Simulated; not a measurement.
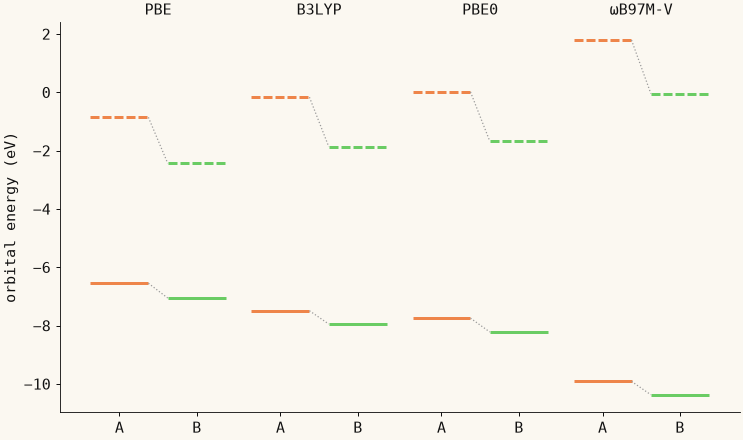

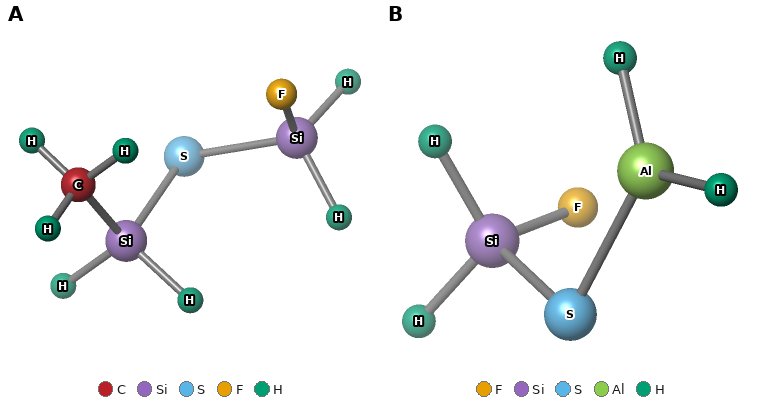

One change: A, CH₇FSSi₂ (SMILES C[SiH2]S[SiH2]F), becomes B, AlSiH₄SF (SMILES F[SiH2][S][AlH2]). CH₅Si (bound through Si) on S is replaced by AlH₂. HOMO (solid) and LUMO (dashed) computed in def2-TZVPP at PBE0-D4/def2-TZVP geometries, both minima by their frequencies, gas phase. Empty levels above zero depend strongly on the basis.

> What does the change do to HOMO and LUMO?

PBE: the HOMO falls by 0.51 eV, the LUMO falls by 1.58 eV, and the separation goes from 5.69 to 4.62 eV. B3LYP: the HOMO falls by 0.46 eV, the LUMO falls by 1.70 eV, and the separation goes from 7.32 to 6.08 eV. PBE0: the HOMO falls by 0.48 eV, the LUMO falls by 1.69 eV, and the separation goes from 7.76 to 6.54 eV. ωB97M-V: the HOMO falls by 0.46 eV, the LUMO falls by 1.83 eV, and the separation goes from 11.70 to 10.33 eV.

> Do the functionals agree on the effect?

They agree on the direction for both levels; the HOMO shift lies between −0.51 and −0.46 eV and the LUMO shift between −1.83 and −1.58 eV, while the separations themselves differ by up to 6.0 eV between functionals.

Caveats: one conformer of each flexible molecule.
